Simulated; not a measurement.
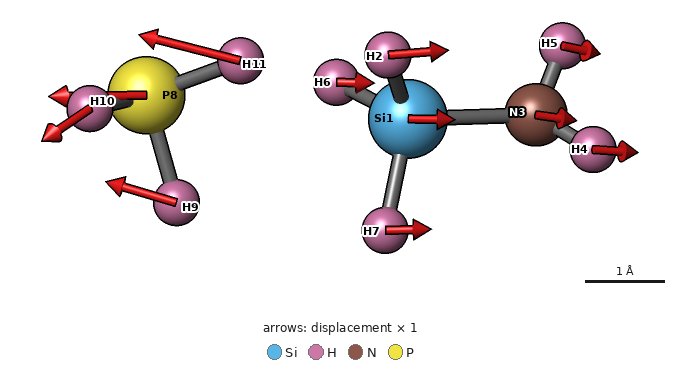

A relaxation of SiPNH8. The starting structure is drawn; red arrows show the displacements, at their true length. The two geometries are superimposed by the best rigid fit.

Style: ball-and-stick. Shown from a free direction.

The run was meant to prepare an end point of a later path (reaction) calculation, from a guessed geometry; whether the relaxed structure still is that end point isn't judged here.

Method: RHF/cc-pVDZ.

The input:
```yaml
crystal:
  periodic: [false, false, false]
  atoms:
    - { symbol: Si, position_ang: [0.293368, -0.094134, -0.094674] }
    - { symbol: H, position_ang: [0.339625, -0.147479, 1.374157] }
    - { symbol: "N", position_ang: [1.828582, 0.076248, -0.901091] }
    - { symbol: H, position_ang: [2.460702, -0.704439, -0.875626] }
    - { symbol: H, position_ang: [2.34304, 0.925177, -0.751975] }
    - { symbol: H, position_ang: [-0.549125, 1.058596, -0.495129] }
    - { symbol: H, position_ang: [-0.308382, -1.372631, -0.560045] }
    - { symbol: P, position_ang: [-2.788024, 0.242979, 1.299468] }
    - { symbol: H, position_ang: [-2.763881, -0.811648, 0.347894] }
    - { symbol: H, position_ang: [-3.430838, -0.51084, 2.311165] }
    - { symbol: H, position_ang: [-1.477967, 0.026071, 1.794156] }
basis:
  gaussian: { orbitals: cc-pVDZ }
hamiltonian:
  xc: hf
relax:
  f_tol: 0.03
  max_steps: 50
```

Launched with:
```bash
dft run input.yaml --threads 1 --pin off --max-ram 2048MiB --backend cpu --events-out ev --progress --plain --runs-dir out
```

Q: What happened in the run?

A: H11 moves most after the best rigid fit: 1.35 Å. Largest moves by element: H 1.35 Å, P 1.31 Å, Si 0.61 Å, N 0.58 Å. Some distances before and after: Si1–H2 1.471 → 1.494 Å. Over 15 accepted moves (16 points after the start) the energy falls by 34.2 kJ/mol. The largest force component goes from 0.66 to 0.027 eV/Å. The line search rejected the trial step at point 14 of the run, counted from 0. The forces were under the threshold at step 9 (counted from 0), but the run went on from there.

Limits of the set-up: Hartree-Fock leaves out electron correlation.

Run time: the run behind this (11 atoms in its input) took 26 s (wall time) on one thread of Arm Neoverse V2, with a peak memory of 0.16 GiB. The host was shared, so the time is rough. The program was a development build.
